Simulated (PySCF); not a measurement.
## Run report: C₃H₉PSe, geometry relaxation

C₃H₉PSe (trimethylphosphine selenide), SMILES CP(C)(C)=[Se], computed with PBE0-D3(BJ)/def2-SVP geometry optimisation, gas phase (PySCF 2.14.0).

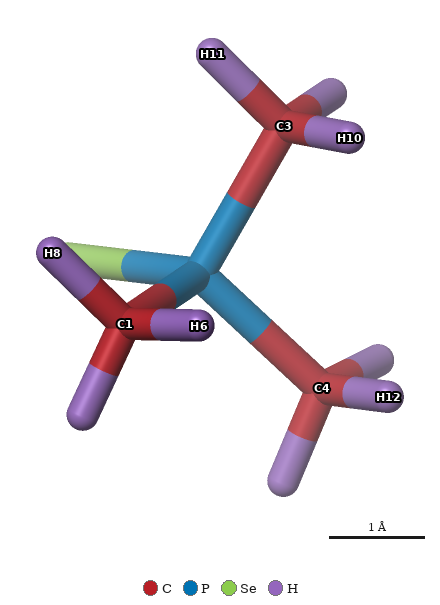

**Figure 1.** The input geometry (stick view, seen at a tilt; atoms are numbered from 1 in the order of the input). Bond lengths as drawn: C–H 1.06 to 1.13 Å, C–P 1.79 to 1.86 Å and P–Se 2.09 Å.

Input file
```
{"job": {"xc": "PBE0", "basis": "def2-SVP", "d3": "d3bj", "grid": 1, "maxiter": 30, "shake": 0.01, "kind": "geom"}, "charge": 0, "multiplicity": 1}
C      1.336740    -0.964390    -0.471680
P      0.176760     0.089030     0.524890
C     -0.072170     1.617890    -0.467370
C     -1.398930    -0.765950     0.439560
Se     0.853010     0.434010     2.470420
H      0.940090    -1.064620    -1.491810
H      1.429440    -1.908180     0.013280
H      2.306820    -0.449010    -0.499590
H     -0.773170     2.258470     0.077910
H     -0.407390     1.393480    -1.452810
H      0.891770     2.142410    -0.495750
H     -1.722750    -0.958140    -0.579290
H     -1.374490    -1.696580     0.979040
H     -2.192900    -0.143490     0.945430
```

The first line tells a small driver script what to run in PySCF; the rest is the geometry in Å.

Machine: 1 CPU thread, shared host.

Run as:
```bash
OMP_NUM_THREADS=1 python <driver script> task.json out
```

Log
```
step   0  E = -2861.64752079  max force = 0.033871
step   1  E = -2861.64980920  max force = 0.014017
step   2  E = -2861.65139886  max force = 0.003709
step   3  E = -2861.65160038  max force = 0.001355
step   4  E = -2861.65164099  max force = 0.000715
step   5  E = -2861.65165942  max force = 0.000806
step   6  E = -2861.65168155  max force = 0.000801
step   7  E = -2861.65169843  max force = 0.000659
step   8  E = -2861.65170996  max force = 0.000409
optimisation converged
```

Trajectory as extended XYZ (Å, eV, eV/Å), 9 frames, from step=0 to step=8
```
14
Properties=species:S:1:pos:R:3:forces:R:3 step=0 energy=-77869.39534
C     1.3367   -0.9644   -0.4717   -0.6694   1.7417  -0.3675
P     0.1768    0.0890    0.5249    0.7260   0.0200  -0.3472
C    -0.0722    1.6179   -0.4674    0.7223  -0.1500   1.3799
C    -1.3989   -0.7660    0.4396   -1.3678   0.9282   0.3907
Se    0.8530    0.4340    2.4704    0.0661   0.0923   0.2688
H     0.9401   -1.0646   -1.4918    0.0578  -0.1641  -0.0799
H     1.4294   -1.9082    0.0133    0.1484  -1.0949   0.5259
H     2.3068   -0.4490   -0.4996    0.0213  -0.0833   0.0419
H    -0.7732    2.2585    0.0779   -0.1794   0.0213  -0.0177
H    -0.4074    1.3935   -1.4528   -0.4884  -0.1933  -1.2097
H     0.8918    2.1424   -0.4958    0.0519   0.0147  -0.0652
H    -1.7228   -0.9581   -0.5793   -0.0709  -0.0534  -0.5591
H    -1.3745   -1.6966    0.9790    0.2639  -0.7287   0.4328
H    -2.1929   -0.1435    0.9454    0.7182  -0.3504  -0.3937
14
Properties=species:S:1:pos:R:3:forces:R:3 step=1 energy=-77869.45761
C     0.7848   -1.4131   -0.3870    0.0481  -0.4015   0.1489
P     0.2415    0.0726    0.5172   -0.0649  -0.2909  -0.0155
C     0.5436    1.3996   -0.6890   -0.2252   0.1154  -0.2249
C    -1.5777   -0.0718    0.6217    0.5243  -0.7208  -0.1506
Se    1.1346    0.4020    2.3905    0.0390  -0.0545  -0.0781
H     0.2263   -1.5315   -1.3292    0.0020   0.0309   0.0278
H     0.6871   -2.3344    0.2214   -0.0978   0.3619  -0.0494
H     1.8494   -1.2872   -0.6068    0.1959   0.0085  -0.0877
H     0.0545    2.3114   -0.3141    0.0643   0.0169  -0.0557
H     0.1458    1.1436   -1.6917    0.0605   0.0629   0.2399
H     1.6244    1.5842   -0.7526    0.0129  -0.0203   0.0256
H    -2.0451   -0.2244   -0.3659    0.0178   0.0769   0.0973
H    -1.7977   -0.9322    1.2912   -0.0349   0.4788  -0.1890
H    -1.8730    0.8686    1.0699   -0.5422   0.3358   0.3113
14
Properties=species:S:1:pos:R:3:forces:R:3 step=2 energy=-77869.50087
C     0.7972   -1.4245   -0.3870    0.0760  -0.0608  -0.0172
P     0.2512    0.0668    0.5085   -0.0995   0.0606   0.0247
C     0.5365    1.4124   -0.6894   -0.0596   0.0294  -0.0307
C    -1.5694   -0.0694    0.6198    0.1907   0.0248  -0.0169
Se    1.1698    0.3773    2.3699    0.0487  -0.0357  -0.0071
H     0.2340   -1.5509   -1.3245   -0.0027  -0.0109  -0.0060
H     0.6748   -2.3133    0.2488   -0.0545   0.0674   0.0283
H     1.8691   -1.3163   -0.6123   -0.0394   0.0118   0.0152
H     0.0645    2.3288   -0.3073    0.0216  -0.0068   0.0123
H     0.1255    1.1681   -1.6821   -0.0046   0.0059   0.0256
H     1.6186    1.5873   -0.7633    0.0106  -0.0177  -0.0039
H    -2.0322   -0.2177   -0.3673   -0.0191   0.0259  -0.0222
H    -1.8029   -0.9194    1.2756   -0.0455   0.0308   0.0315
H    -1.9382    0.8582    1.0861   -0.0229  -0.1246  -0.0337
14
Properties=species:S:1:pos:R:3:forces:R:3 step=3 energy=-77869.50635
C     0.7933   -1.4251   -0.3847    0.0401   0.0205  -0.0495
P     0.2573    0.0715    0.5055   -0.0495   0.0697   0.0176
C     0.5319    1.4228   -0.6894    0.0003  -0.0001   0.0210
C    -1.5581   -0.0750    0.6149    0.0370   0.0242  -0.0211
Se    1.1984    0.3637    2.3588    0.0173  -0.0083  -0.0080
H     0.2287   -1.5586   -1.3204    0.0020  -0.0103  -0.0005
H     0.6535   -2.2955    0.2696   -0.0180  -0.0199   0.0241
H     1.8659   -1.3281   -0.6077   -0.0202  -0.0132   0.0186
H     0.0729    2.3403   -0.2953    0.0107   0.0016   0.0186
H     0.1059    1.1861   -1.6760   -0.0195  -0.0033  -0.0148
H     1.6147    1.5891   -0.7762   -0.0007  -0.0093  -0.0128
H    -2.0182   -0.2185   -0.3747    0.0017   0.0040  -0.0106
H    -1.7981   -0.9245    1.2670   -0.0116  -0.0457   0.0286
H    -1.9495    0.8390    1.0841    0.0103  -0.0100  -0.0113
14
Properties=species:S:1:pos:R:3:forces:R:3 step=4 energy=-77869.50746
C     0.7908   -1.4255   -0.3849    0.0035   0.0289  -0.0172
P     0.2601    0.0757    0.5036    0.0050   0.0123   0.0010
C     0.5277    1.4296   -0.6889    0.0066  -0.0074   0.0111
C    -1.5523   -0.0781    0.6139   -0.0368   0.0037   0.0110
Se    1.2161    0.3584    2.3506    0.0003   0.0076  -0.0019
H     0.2276   -1.5628   -1.3208    0.0013  -0.0022  -0.0022
H     0.6401   -2.2885    0.2777   -0.0027  -0.0182   0.0015
H     1.8644   -1.3382   -0.6032    0.0033  -0.0118   0.0124
H     0.0811    2.3479   -0.2827    0.0089   0.0025   0.0105
H     0.0861    1.1996   -1.6705   -0.0150   0.0039  -0.0055
H     1.6105    1.5881   -0.7899   -0.0026  -0.0055  -0.0134
H    -2.0097   -0.2189   -0.3777    0.0051  -0.0028   0.0004
H    -1.7923   -0.9313    1.2633    0.0081  -0.0170  -0.0031
H    -1.9517    0.8312    1.0848    0.0150   0.0059  -0.0047
14
Properties=species:S:1:pos:R:3:forces:R:3 step=5 energy=-77869.50796
C     0.7894   -1.4250   -0.3866   -0.0107   0.0149   0.0078
P     0.2620    0.0778    0.5022    0.0271  -0.0207  -0.0081
C     0.5241    1.4332   -0.6888    0.0014  -0.0063  -0.0016
C    -1.5494   -0.0801    0.6161   -0.0414  -0.0106   0.0149
Se    1.2281    0.3572    2.3445   -0.0082   0.0128   0.0017
H     0.2293   -1.5625   -1.3243    0.0027   0.0052  -0.0032
H     0.6306   -2.2860    0.2777    0.0019  -0.0072  -0.0116
H     1.8646   -1.3454   -0.5987    0.0090  -0.0048   0.0053
H     0.0912    2.3530   -0.2712    0.0081   0.0028   0.0038
H     0.0658    1.2107   -1.6649   -0.0098   0.0077   0.0041
H     1.6064    1.5834   -0.8057   -0.0015  -0.0045  -0.0104
H    -2.0063   -0.2194   -0.3761    0.0030  -0.0034   0.0049
H    -1.7867   -0.9368    1.2629    0.0110   0.0035  -0.0116
H    -1.9506    0.8272    1.0884    0.0074   0.0106   0.0039
14
Properties=species:S:1:pos:R:3:forces:R:3 step=6 energy=-77869.50856
C     0.7881   -1.4237   -0.3913   -0.0184  -0.0118   0.0326
P     0.2651    0.0794    0.5002    0.0326  -0.0412  -0.0126
C     0.5178    1.4366   -0.6897   -0.0061  -0.0014  -0.0149
C    -1.5458   -0.0831    0.6231   -0.0174  -0.0200   0.0071
Se    1.2447    0.3578    2.3353   -0.0136   0.0128   0.0051
H     0.2348   -1.5562   -1.3338    0.0048   0.0134  -0.0052
H     0.6162   -2.2855    0.2697    0.0033   0.0070  -0.0207
H     1.8662   -1.3547   -0.5914    0.0098   0.0060  -0.0059
H     0.1123    2.3601   -0.2529    0.0059   0.0020  -0.0032
H     0.0283    1.2288   -1.6541   -0.0022   0.0082   0.0121
H     1.5986    1.5704   -0.8368    0.0005  -0.0035  -0.0049
H    -2.0046   -0.2206   -0.3684   -0.0024  -0.0017   0.0080
H    -1.7769   -0.9443    1.2667    0.0068   0.0218  -0.0099
H    -1.9463    0.8225    1.0990   -0.0037   0.0085   0.0122
14
Properties=species:S:1:pos:R:3:forces:R:3 step=7 energy=-77869.50902
C     0.7875   -1.4222   -0.3973   -0.0132  -0.0267   0.0339
P     0.2678    0.0789    0.4987    0.0167  -0.0310  -0.0078
C     0.5123    1.4371   -0.6918   -0.0086   0.0032  -0.0160
C    -1.5430   -0.0852    0.6328    0.0109  -0.0164  -0.0044
Se    1.2565    0.3599    2.3285   -0.0101   0.0063   0.0047
H     0.2415   -1.5452   -1.3453    0.0047   0.0140  -0.0053
H     0.6047   -2.2881    0.2556    0.0014   0.0118  -0.0172
H     1.8679   -1.3597   -0.5869    0.0049   0.0106  -0.0115
H     0.1341    2.3646   -0.2393    0.0027   0.0010  -0.0051
H    -0.0063    1.2430   -1.6438    0.0021   0.0040   0.0107
H     1.5907    1.5543   -0.8676    0.0016  -0.0023  -0.0008
H    -2.0073   -0.2217   -0.3563   -0.0057   0.0003   0.0069
H    -1.7680   -0.9484    1.2755    0.0006   0.0220  -0.0007
H    -1.9400    0.8198    1.1125   -0.0082   0.0032   0.0126
14
Properties=species:S:1:pos:R:3:forces:R:3 step=8 energy=-77869.50933
C     0.7871   -1.4211   -0.4029   -0.0027  -0.0210   0.0164
P     0.2698    0.0773    0.4979   -0.0021  -0.0068   0.0000
C     0.5087    1.4354   -0.6945   -0.0051   0.0041  -0.0072
C    -1.5408   -0.0859    0.6424    0.0207  -0.0055  -0.0089
Se    1.2629    0.3616    2.3247   -0.0020  -0.0010   0.0013
H     0.2459   -1.5333   -1.3550    0.0020   0.0074  -0.0034
H     0.5984   -2.2920    0.2409   -0.0010   0.0073  -0.0064
H     1.8687   -1.3599   -0.5873   -0.0007   0.0074  -0.0093
H     0.1496    2.3663   -0.2336   -0.0001   0.0000  -0.0031
H    -0.0291    1.2496   -1.6372    0.0022  -0.0009   0.0037
H     1.5851    1.5406   -0.8896    0.0010  -0.0008   0.0008
H    -2.0125   -0.2226   -0.3430   -0.0047   0.0007   0.0037
H    -1.7617   -0.9481    1.2872   -0.0022   0.0102   0.0063
H    -1.9336    0.8195    1.1254   -0.0053  -0.0010   0.0062
```

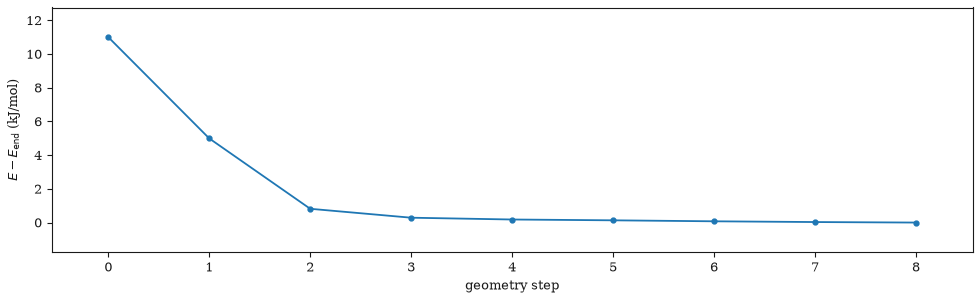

**Figure 2.** Progress of the relaxation, step by step (steps are counted from 0).

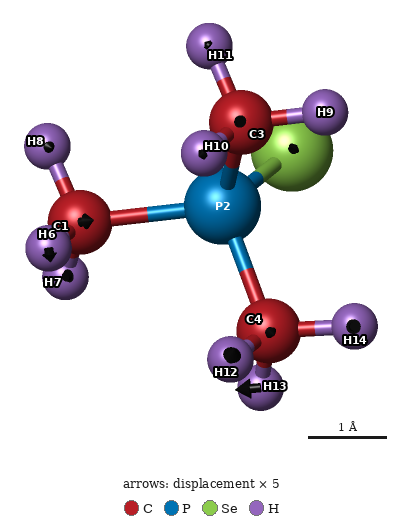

**Figure 3.** The starting structure with the displacements as black arrows, magnified 5 times (ball-and-stick view, seen at a tilt). The two geometries are laid on each other by the best rigid fit. H13 moves most after the best rigid fit: 0.068 Å. By element the largest moves are H 0.068 Å, C 0.042 Å, Se 0.023 Å, P 0.012 Å. Among the contacts that change: C3–H10 1.065 → 1.101 Å, C1–H7 1.065 → 1.099 Å, C1–P2 1.857 → 1.823 Å, C4–H14 1.129 → 1.099 Å. Among the angles that change: P2–C4–H13 111.6° → 108.4°, H13–C4–H14 105.6° → 108.5°, P2–C1–H6 108.9° → 111.8°. After 8 geometry steps the energy has fallen by 11.0 kJ/mol. Largest force component: 1.7 eV/Å at the start, 0.021 eV/Å at the end. (Atoms are counted from 1 in the order of the input.)

Summary

```csv
quantity,value
outcome,converged
total energy,−2861.651710 hartree
dipole moment,5.04 D
point group,C3v
wall time,50 s
peak memory,0.62 GiB
```

Hardware used: one thread of AMD EPYC 9R45. The machine was shared with other jobs.
